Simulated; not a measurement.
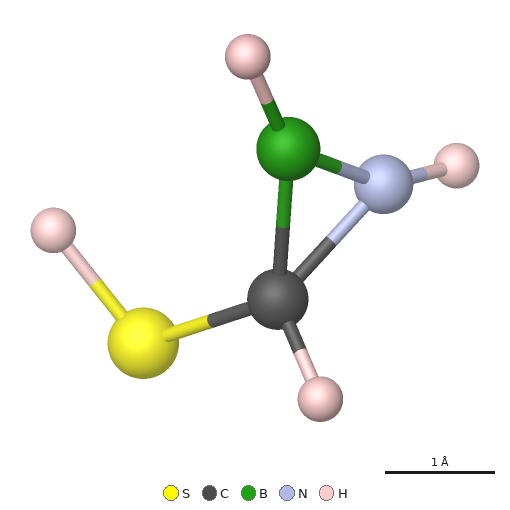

The picture shows a molecular structure as a ball-and-stick model.

Give the formula.

Answer. CH₄BNS, 8 atoms: 1 carbon, 4 hydrogen, 1 boron, 1 nitrogen and 1 sulfur.

Give the symmetry (Schoenflies symbol).

Answer. C1.

How many bonds of each kind are drawn?

Answer. 1 C–S, 1 C–B, 1 S–H, 1 C–H, 1 N–H, 1 B–N, 1 B–H, 1 C–N. Sticks follow a distance rule.

More results for the same structure follow; atom numbers are the same in all pictures, views and colours differ. Computed geometry: PBE0-D4/def2-TZVP optimisation. No frequency run is at hand to confirm it as a minimum.

Geometry

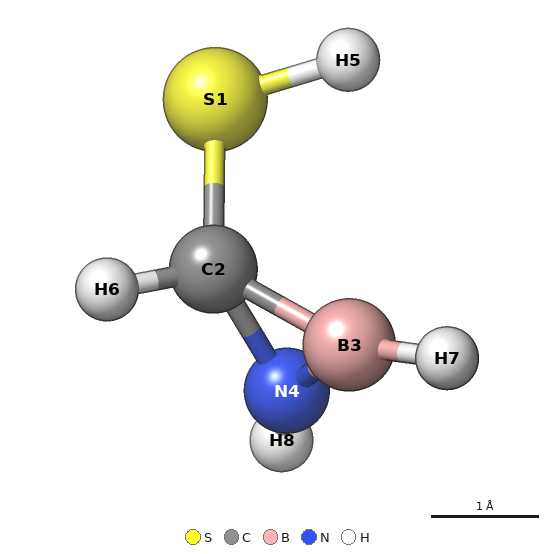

No frequency run is at hand to confirm it as a minimum.

Describe the coordination of atom 1.

Answer. S1 has 2 neighbours (C2 at 1.80, H5 at 1.34 Å); the arrangement is bent.

What is the dihedral angle S1–C2–B3–N4?

Answer. 104° in size, that is anticlinal.

Dipole moment

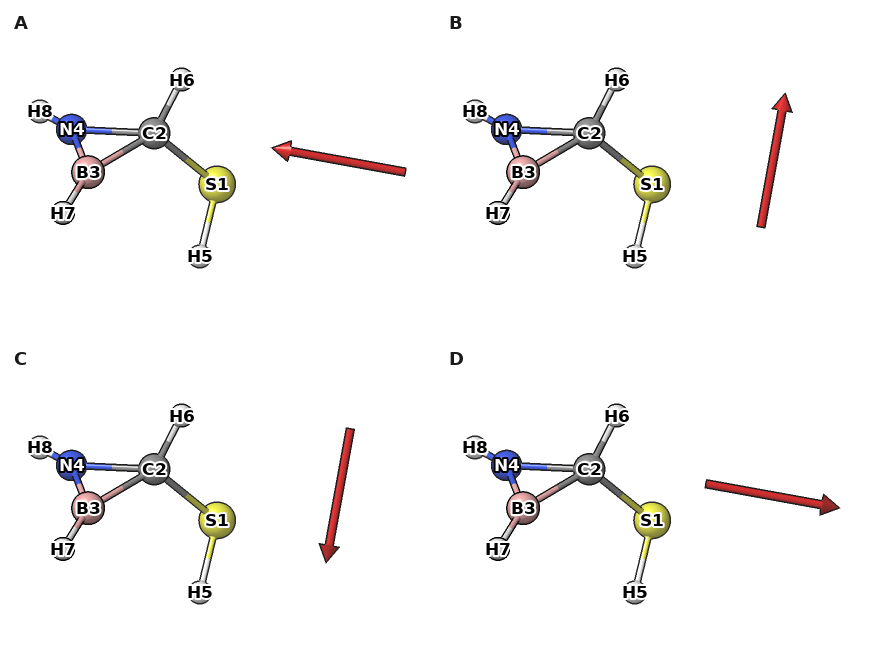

The same molecule four times, each with an arrow. No frequency run is at hand to confirm it as a minimum. Properties computed with RKS PBE0-D4/def2-TZVP.

Which arrow points along the dipole moment, from the negative to the positive end?

Answer. A. The dipole moment is 1.75 D; it points from the side of S1, H5 to the side of H8 (the outermost atoms at the two ends).

Electronic properties

No frequency run is at hand to confirm it as a minimum. Level of theory: RKS PBE0-D4/def2-TZVPP.

What does the calculation give?

- HOMO energy (Kohn–Sham orbital): −6.75 eV
- LUMO energy (Kohn–Sham orbital): −0.27 eV
- HOMO–LUMO gap: 6.47 eV
- dispersion correction: −12.2 kJ/mol

Charges

The questions are on Mulliken charges. No frequency run is at hand to confirm it as a minimum. Level of theory: RKS PBE0-D4/def2-TZVP.

Give the Mulliken charges atom by atom.

```tsv
atom	value (e)
S1	−0.23
C2	−0.09
B3	−0.04
N4	−0.22
H5	0.15
H6	0.13
H7	0.05
H8	0.25
```

Mulliken values depend strongly on the basis set and can even reverse the polarity of a bond.

Wall-clock times with 8 atoms in the input: PBE0-D4/def2-TZVPP, 2.3 s; PBE0-D4/def2-TZVP, 30 s. They ran on 2 threads of Arm Neoverse V2. Launch command: `dft run in.yaml --threads 2 --pin off --events-out ev --progress --plain --max-ram 4352MiB`. Each time covers all that its run computed. The hosts were shared, so the times are rough. The program was a development build.
